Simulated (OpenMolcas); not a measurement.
# SiHF (SMILES F[SiH]): a chain of runs

Wanted: a single-point energy (HF/ANO-R0), then the energy (CASSCF(2,2)/ANO-R1), then the energy along one coordinate (CASPT2(2,2)/ANO-R1), then an energy scan (SC-NEVPT2(2,2)/ANO-R1), then the energy along one coordinate (MC-PDFT[tPBE](2,2)/ANO-R1) of SiHF. 

Program for the calculation: OpenMolcas 26.06.

## (1) Starting point

SiHF has 3 atoms, charge 0, and is taken as a singlet. As SMILES, `F[SiH]`. The coordinates come from a PBE0-D4/def2-TZVP relaxation.

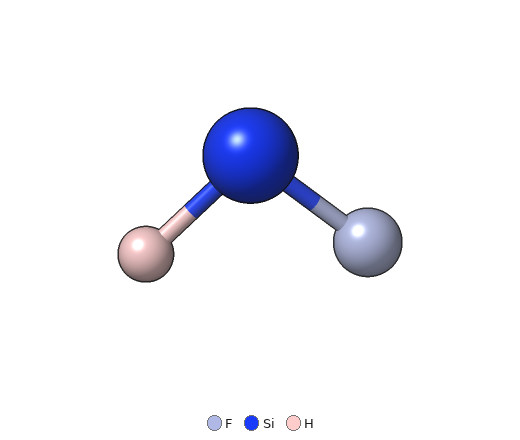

Viewed from a chosen angle; fluorine light blue, silicon blue, hydrogen pink.

## (2) A single-point energy at HF/ANO-R0 (sfX2C) (run 1)

The input, coord.xyz:

```xyz
3

F     -1.090200     0.024400    -0.602300
Si     0.186800     0.629400     0.173800
H      0.892400    -0.718600     0.415300
```

The input, step1.input:

```
&gateway
 coord=coord.xyz
 basis=ANO-R0
 group=NoSym

&seward

&scf
 prorbitals=0

&localisation
 occupied
 freeze
 pipek-mezey

&localisation
 fileorb=$Project.LocOrb
 virtual
 pipek-mezey
```

Command:

```console
$ export MOLCAS_MEM=1860
$ pymolcas step1.input > step1.log
```

Standard output (excerpt; [...] marks lines left out):

```text
--- Start Module: gateway ---
[...]
--- Stop Module: gateway /rc=_RC_ALL_IS_WELL_ ---
[...]
      Basis functions           15
[...]
       Convergence after  10 Iterations
[...]
::    Total SCF energy                               -389.3817429572
[...]
      Total spin, S                                     0.0000000000
[...]
      Total electronic charge=   24.000000
      Total            charge=   -0.000000
[...]
      Dipole Moment (debye):
      Origin of the operator (angstrom)=   -0.3040    0.3615   -0.1284
                   X= -8.8142E-01               Y=  1.2551E+00               Z= -3.4943E-01           Total=  1.5729E+00
      Quadrupole Moment (debye*angstrom):
[...]
--- Start Module: localisation ---
[...]
--- Stop Module: localisation /rc=_RC_ALL_IS_WELL_ ---
--- Start Module: localisation ---
[...]
--- Stop Module: localisation /rc=_RC_ALL_IS_WELL_ ---
[...]
```

It took 1.5 s on 1 thread of Intel Xeon 6975P-C (Granite Rapids), shared host; peak memory 0.37 GiB.

## (3) A single-point energy at CASSCF(2,2)/ANO-R1 (sfX2C) (run 2)

coord.xyz is that of step 2.

The input, step2.inp:

```
&GATEWAY
 Coord=coord.xyz
 Basis=ANO-R0
 Group=NoSym

&SEWARD

&RASSCF
 FileOrb=$CurrDir/step1.LocOrb
 Alter=2
 1 11 12
 1 13 15
 Spin=1
 Nactel=2 0 0
 Inactive=11
 Ras2=2
 OrbListing=Nothing
>>> COPY $Project.RunFile RUNFIL1
>>> COPY $Project.RasOrb INPORB

&GATEWAY
 Coord=coord.xyz
 Basis=ANO-R1
 Group=NoSym

&SEWARD
>>> COPY $Project.RunFile RUNFIL2

&EXPBAS

&RASSCF
 FileOrb=$Project.ExpOrb
 Spin=1
 Nactel=2 0 0
 Inactive=11
 Ras2=2
 OrbListing=Nothing
```

Command:

```console
$ export MOLCAS_MEM=1860
$ pymolcas step2.inp > step2.log
```

Standard output (excerpt; [...] marks lines left out):

```text
--- Start Module: gateway ---
[...]
      Basis functions           15
[...]
      Number of active orbitals                  2
[...]
      Spin quantum number                      0.0
[...]
      Active orbitals                            2
[...]
      Number of CSFs                             3
[...]
      Number of root(s) required                 1
[...]
      Convergence after 14 iterations
[...]
      printout of CI-coefficients larger than  0.05 for root  1
      energy=    -389.397085
      conf/sym  11     Coeff  Weight
             1  20   0.99364 0.98731
             3  02  -0.11265 0.01269
      Natural orbitals and occupation numbers for root  1
      sym 1:   1.974622   0.025378
      ************************************************************************************************************************
      *                                                    Final results                                                     *
[...]
::    RASSCF root number  1 Total energy:   -389.39708518
[...]
      Basis functions           37
[...]
      Convergence after 23 iterations
[...]
::    RASSCF root number  1 Total energy:   -389.69912374
[...]
      Total electronic charge=   24.000000
      Total            charge=   -0.000000
[...]
```

It took 3.9 s on 1 thread of Intel Xeon 6975P-C (Granite Rapids), shared host; peak memory 0.41 GiB.

## (4) The energy along one coordinate at CASPT2(2,2)/ANO-R1 (sfX2C, ipea shift 0.25 Eh, pt2 variant SS) (run 3)

The input, step3.inp:

```
>>> EXPORT MOLCAS_PRINT=2
>>> COPY $CurrDir/step2.RasOrb $Project.RasOrb
>>> ForEach K in (1, 2, 3, 4, 5, 6, 7, 8, 9)

&GATEWAY
 Coord = $CurrDir/point$K.xyz
 Basis = ANO-R1
 Group = NoSym

&SEWARD

&RASSCF
 FileOrb = $Project.RasOrb
 Spin = 1
 Nactel = 2 0 0
 Inactive = 11
 Ras2 = 2
 OrbListing = Nothing

&CASPT2
 Imaginary = 0.2
 Frozen = 6
>>> EndDo
```

Command:

```console
$ export MOLCAS_MEM=1860
$ pymolcas step3.inp > step3.log
```

Standard output:

```text
--- Start Module: gateway ---

                                              &GATEWAY

                       available to each process: 1.9 GB of memory, 1 thread

++    Symmetry information:
      ---------------------

                    Character Table for C1

                             E
                    a        1  x, y, xy, Rz, z, xz, Ry, yz, Rx, I
--

++    Basis set information:
      ----------------------

      Basis set label: F.ANO-R...3S2P1D.

      Electronic valence basis set:
      ------------------
      Associated Effective Charge   9.000000 au
      Associated Actual Charge      9.000000 au
      Nuclear Model: Finite nucleus - Gaussian distribution
        Gaussian exponent, Xi/bohr**(-2):  5.35469E+08

      Shell  nPrim  nBasis  Cartesian Spherical Contaminant
         s      13       3        X
         p       8       2        X
         d       4       1                 X

      Basis set label: SI.ANO-R...4S3P1D.

      Electronic valence basis set:
      ------------------
      Associated Effective Charge  14.000000 au
      Associated Actual Charge     14.000000 au
      Nuclear Model: Finite nucleus - Gaussian distribution
        Gaussian exponent, Xi/bohr**(-2):  4.34677E+08

      Shell  nPrim  nBasis  Cartesian Spherical Contaminant
         s      16       4        X
         p      11       3        X
         d       7       1                 X

      Basis set label: H.ANO-R...2S1P.

      Electronic valence basis set:
      ------------------
      Associated Effective Charge   1.000000 au
      Associated Actual Charge      1.000000 au
      Nuclear Model: Finite nucleus - Gaussian distribution
        Gaussian exponent, Xi/bohr**(-2):  2.12482E+09

      Shell  nPrim  nBasis  Cartesian Spherical Contaminant
         s       7       2        X
         p       4       1        X
--

++    Molecular structure info:
      -------------------------

                    ************************************************
                    **** Cartesian Coordinates / bohr, angstrom ****
                    ************************************************

     Center  Label                x              y              z                     x              y              z
        1      F1              -1.818935       0.160404      -0.991566             -0.962539       0.084882      -0.524714
        2      SI2              0.353001       1.189394       0.328434              0.186800       0.629400       0.173800
        3      H3               1.686392      -1.357957       0.784803              0.892400      -0.718600       0.415300

                    ***************************************
                    *    InterNuclear Distances / bohr    *
                    ***************************************

               1 F1            2 SI2           3 H3
    1 F1       0.000000
    2 SI2      2.741993        0.000000
    3 H3       4.212864        2.911220        0.000000

                    *******************************************
                    *    InterNuclear Distances / angstrom    *
                    *******************************************

               1 F1            2 SI2           3 H3
    1 F1       0.000000
    2 SI2      1.451000        0.000000
    3 H3       2.229352        1.540551        0.000000

                    **************************************
                    *    Valence Bond Angles / degree    *
                    **************************************
                          Atom centers                 Phi
                      1 F1       2 SI2      3 H3        96.31
--

            Nuclear Potential Energy             52.89727017 au

--- Stop Module: gateway /rc=_RC_ALL_IS_WELL_ ---

--- Start Module: seward ---

                                              &SEWARD

                       available to each process: 1.9 GB of memory, 1 thread

               SEWARD will generate:
                  Multipole Moment integrals up to order  2
                  Kinetic Energy integrals
                  Nuclear Attraction integrals (finite nuclei - Gaussian type)
                  One-Electron Hamiltonian integrals
                  Velocity integrals
                  Relativistic X2C integrals
                  Orbital angular momentum around ( -0.4789   0.7285  -0.1846 )
                  Velocity quadrupole around ( -0.4789   0.7285  -0.1846 )
                  Atomic mean-field integrals
                  Two-Electron Repulsion integrals

                   Integrals are discarded if absolute value <: 1.00E-14
                   Integral cutoff threshold is set to       <: 1.00E-16

            Nuclear Potential Energy             52.89727017 au

      Basis set specifications :
      Symmetry species         a
      Basis functions           37

--- Stop Module: seward /rc=_RC_ALL_IS_WELL_ ---
--- Module seward spent 1 second ---

--- Start Module: rasscf ---

                                              &RASSCF

                       available to each process: 1.9 GB of memory, 1 thread

      Header of the ONEINT file:
      --------------------------

      OrdInt status: non-squared

      Cartesian coordinates in angstrom:
      -----------------------------------------------------
      No.  Label        X            Y            Z
      -----------------------------------------------------
       1   F1        -0.96253900   0.08488200  -0.52471400
       2   SI2        0.18680000   0.62940000   0.17380000
       3   H3         0.89240000  -0.71860000   0.41530000
      -----------------------------------------------------
      Nuclear repulsion energy =   52.89727017

[... 77 lines left out ...]
      Convergence after 18 iterations
[... 12 lines left out ...]
      conf/sym  11     Coeff  Weight
[... 14 lines left out ...]
      RASSCF energy for state  1                   -389.67507326
[... 42 lines left out ...]
      Dipole Moment (debye):
[... 107 lines left out ...]
      Imaginary shift                            0.20
[... 49 lines left out ...]
      Total energy:            -389.9297248956
[... 247 lines left out ...]
                                         RASSCF iterations: Energy and convergence statistics
[... 21 lines left out ...]
      energy=    -389.699121
[... 11 lines left out ...]
++    Final optimization conditions:
[... 17 lines left out ...]
      Von Neumann Entropy (Root   1) =  0.05529
[... 93 lines left out ...]
 ###    WARNING: User changed nr of frozen orbitals.                         ###
[... 87 lines left out ...]
      Reference energy:        -389.6991211173
[... 182 lines left out ...]
      Nuclear repulsion energy =   44.34109574
[... 89 lines left out ...]
      printout of CI-coefficients larger than  0.05 for root  1
[... 9 lines left out ...]
      *                                                    Final results                                                     *
[... 19 lines left out ...]
::    RASSCF root number  1 Total energy:   -389.68970692
[... 82 lines left out ...]
      Spin density orbitals for root   1 are written to the SPDORB.1 file
[... 96 lines left out ...]
  FINAL CASPT2 RESULT:
[... 30 lines left out ...]
::    CASPT2 Root  1     Total energy:   -389.93774202
[... 240 lines left out ...]
      Note: transformation to natural orbitals
[... 8 lines left out ...]
      Natural orbitals and occupation numbers for root  1
[... 20 lines left out ...]
      Final state energy(ies):
[... 84 lines left out ...]
      Natural orbitals for root   1 are written to the RASORB.1 file
[... 71 lines left out ...]
 Compute H0 matrices for state    1
[... 33 lines left out ...]
      Reference weight:           0.93063
[... 255 lines left out ...]
      Convergence after 19 iterations
[... 12 lines left out ...]
      conf/sym  11     Coeff  Weight
[... 14 lines left out ...]
      RASSCF energy for state  1                   -389.60264497
[... 42 lines left out ...]
      Dipole Moment (debye):
[... 106 lines left out ...]
      Imaginary shift                            0.20
[... 49 lines left out ...]
      Total energy:            -389.8352263132
[... 247 lines left out ...]
                                         RASSCF iterations: Energy and convergence statistics
[... 21 lines left out ...]
      energy=    -389.557123
[... 11 lines left out ...]
++    Final optimization conditions:
[... 17 lines left out ...]
      Von Neumann Entropy (Root   1) =  0.53697
[... 93 lines left out ...]
 ###    WARNING: User changed nr of frozen orbitals.                         ###
[... 88 lines left out ...]
      Reference energy:        -389.5571232891
[... 181 lines left out ...]
      Nuclear repulsion energy =   26.76953628
[... 89 lines left out ...]
      printout of CI-coefficients larger than  0.05 for root  1
[... 9 lines left out ...]
      *                                                    Final results                                                     *
[... 19 lines left out ...]
::    RASSCF root number  1 Total energy:   -389.53391645
[... 83 lines left out ...]
      Spin density orbitals for root   1 are written to the SPDORB.1 file
[... 96 lines left out ...]
  FINAL CASPT2 RESULT:
[... 30 lines left out ...]
::    CASPT2 Root  1     Total energy:   -389.74653980
[... 239 lines left out ...]
      Note: transformation to natural orbitals
[... 8 lines left out ...]
      Natural orbitals and occupation numbers for root  1
[... 20 lines left out ...]
      Final state energy(ies):
[... 85 lines left out ...]
      Natural orbitals for root   1 are written to the RASORB.1 file
[... 71 lines left out ...]
 Compute H0 matrices for state    1
[... 32 lines left out ...]
      Reference weight:           0.93613
[... 254 lines left out ...]
      Convergence after 13 iterations
[... 12 lines left out ...]
      conf/sym  11     Coeff  Weight
[... 14 lines left out ...]
      RASSCF energy for state  1                   -389.52502659
[... 42 lines left out ...]
      Dipole Moment (debye):
[... 14 lines left out ...]
++    LoProp analysis:
      ----------------

++    Static properties:
      ------------------

      LoProp Charges per center

                   F1       SI2      H3
      Nuclear      9.0000  14.0000   1.0000
      Electronic  -9.0008 -13.9195  -1.0797

      Total       -0.0008   0.0805  -0.0797
--

      Natural Bond Order analysis for root number:  1

++    Natural Bond Order analysis
      ---------------------------
      Based on LoProp computed density
      -------------------------------------------------------------------------------------
      Atom A       Atom B       Bond Order
        SI2          H3             0.794
      -------------------------------------------------------------------------------------
      NBO located      1.587 electrons involved in    1 bonds.
      NBO located      1.000 non-bonded electrons on atom F1
      NBO located      1.001 non-bonded electrons on atom F1
      NBO located      1.002 non-bonded electrons on atom SI2
      NBO located      0.999 non-bonded electrons on atom SI2
      NBO located      1.000 non-bonded electrons on atom SI2
      NBO located      1.000 non-bonded electrons on atom SI2
      NBO located      1.000 non-bonded electrons on atom SI2
      The remaining    3.775 electrons are to be considered as diffuse
--

--

      Average orbitals are written to the RASORB file
      Natural orbitals for root   1 are written to the RASORB.1 file
      Spin density orbitals for root   1 are written to the SPDORB.1 file

--- Stop Module: rasscf /rc=_RC_ALL_IS_WELL_ ---

--- Start Module: caspt2 ---

                                              &CASPT2

                       available to each process: 1.9 GB of memory, 1 thread

 ###############################################################################
 ###    WARNING: User changed nr of frozen orbitals.                         ###
 ###############################################################################

++    Wave function specifications:
      -----------------------------

      Number of closed shell electrons          10
      Number of electrons in active shells       2
      Max number of holes in RAS1 space          0
      Max number of electrons in RAS3 space      0
      Number of inactive orbitals                5
      Number of active orbitals                  2
      Number of secondary orbitals              24
      Spin quantum number                      0.0
      State symmetry                             1
      Number of CSFs                             3
      Number of CASSCF root(s) available         1
      CASPT2 state passed to geometry opt.       1
      A file JOBMIX will be created
      This is a CASSCF or RASSCF reference function
--

++    Orbital specifications:
      -----------------------

      Symmetry species                           1
                                                 a
      Frozen orbitals                            6
      Inactive orbitals                          5
      Active orbitals                            2
      Secondary orbitals                        24
      Deleted orbitals                           0
      Number of basis functions                 37
--

++    CASPT2 specifications:
      ----------------------

      Type of calculation                        SS-CASPT2
      Fock operator                              state-specific
      IPEA shift                                 0.25
      Real shift                                 0.00
      Imaginary shift                            0.20
      The input orbitals will be transformed to quasi-canonical
--

--------------------------------------------------------------------------------
 Estimated memory requirements:
  POLY3 :                   250070
  RHS:                      257925
  SIGMA :                   262000
  PRPCTL:                        0
 Available workspace:    232490626

++ CASPT2 computation for group   1

********************************************************************************
 Multi-State initialization phase begins for group   1
--------------------------------------------------------------------------------
********************************************************************************
 Compute H0 matrices for state    1
--------------------------------------------------------------------------------
--------------------------------------------------------------------------------
 H0 matrices have been computed.

********************************************************************************
  CASPT2 EQUATION SOLUTION
--------------------------------------------------------------------------------

  Total nr of CASPT2 parameters:
   Before reduction:       16643
   After  reduction:       15073

 Variance of |WF0>:       0.9007819296

 The contributions to the second order correlation energy in atomic units.
-----------------------------------------------------------------------------------------------------------------------------
  IT.      VJTU        VJTI        ATVX        AIVX        VJAI        BVAT        BJAT        BJAI        TOTAL       RNORM
-----------------------------------------------------------------------------------------------------------------------------
   1    -0.000000   -0.000011    0.000000   -0.014845   -0.014549   -0.000012   -0.051522   -0.124003   -0.204941    0.000772
   2    -0.000000   -0.000011    0.000000   -0.014885   -0.014552   -0.000012   -0.051561   -0.124003   -0.205025    0.000041
   3    -0.000000   -0.000011    0.000000   -0.014886   -0.014552   -0.000012   -0.051561   -0.124003   -0.205026    0.000005
-----------------------------------------------------------------------------------------------------------------------------

  FINAL CASPT2 RESULT:

      Reference energy:        -389.5250265859
      E2 (Non-variational):      -0.2050253658
      Shift correction:          -0.0013637383
      E2 (Variational):          -0.2063891041
      Total energy:            -389.7314156899
      Residual norm:              0.0000007056
      Reference weight:           0.93669

      Contributions to the CASPT2 correlation energy
      Active & Virtual Only:         -0.0000117150
      One Inactive Excited:          -0.0664468287
      Two Inactive Excited:          -0.1385668221

++ Denominators, etc.
--------------------------------------------------------------------------------------------------------------
 Report on small energy denominators, large coefficients, and large energy contributions.
CASE  SYMM ACTIVE-MIX  NON-ACTIVE INDICES          DENOMINATOR     RHS VALUE       COEFFICIENT     CONTRIBUTION
VJTU     1  Mu1.0001  In1.011                       0.12925332      0.00000361     -0.00036540     -0.00000000
ATVX     1  Mu1.0001  Se1.014                       0.22170972      0.00000000     -0.00000000     -0.00000000
AIVX     1  Mu1.0001  In1.011 Se1.014               0.28811589     -0.00000000      0.00000000     -0.00000000
[... 25 lines of this table left out ...]
BJAIM    1  Se1.014 In1.010 Se1.017 In1.011         1.45363299     -0.04117641      0.02780035     -0.00114472
--

   (Skipping property calculation,
    use PROP keyword to activate)
--

  Total CASPT2 energies:
::    CASPT2 Root  1     Total energy:   -389.73141569

  A NEW JOBIPH FILE NAMED 'JOBMIX' IS PREPARED.
********************************************************************************
--- Stop Module: caspt2 /rc=_RC_ALL_IS_WELL_ ---

>>> END FOREACH

.##################.
.# Happy landing! #.
.##################.

    Timing: Wall=17.90 User=13.70 System=4.04
```

It took 18 s on 1 thread of Intel Xeon 6975P-C (Granite Rapids), shared host; peak memory 0.41 GiB.

The scan, from its lowest point:

| Si2–F1 (Å) | energy (kJ/mol) |
| --- | --- |
| 1.451 | 56.6 |
| 1.612 | 0.0 |
| 1.773 | 35.5 |
| 2.015 | 148.0 |
| 2.338 | 304.7 |
| 2.741 | 449.4 |
| 3.224 | 537.5 |
| 3.869 | 570.0 |
| 4.837 | 577.2 |

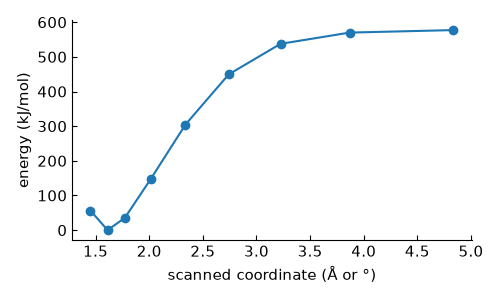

Energy along the scan.

(Continued in part 2 of 3.)
